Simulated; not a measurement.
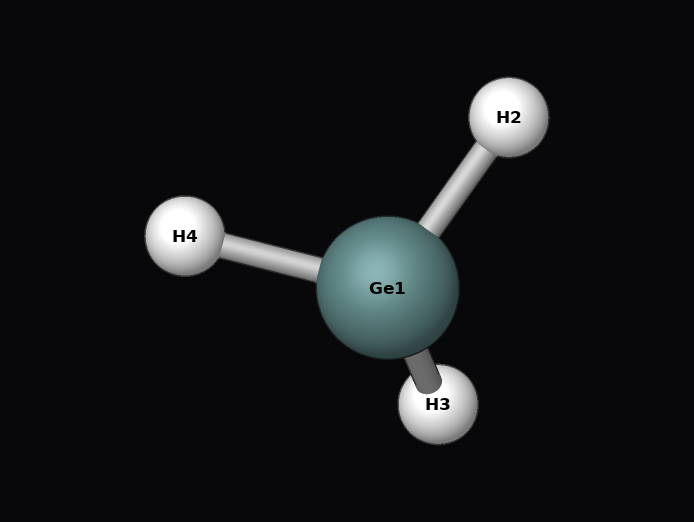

The questions are on Mulliken charges. The species is neutral and a spin doublet. The geometry was computed by an optimisation with PBE0-D4/def2-TZVP. Method: UKS PBE0-D4/def2-TZVP.

List the Mulliken charges.

```tsv
atom	value (e)
Ge1	−0.07
H2	0.02
H3	0.02
H4	0.02
```

Mulliken values depend strongly on the basis set and can even reverse the polarity of a bond.

Timing: the PBE0-D4/def2-TZVP relaxation behind this (4 atoms in its input) took 3.4 s (wall time) on 8 threads of Intel Xeon at 2.5 GHz. The host was shared with other jobs. The program was a development build.
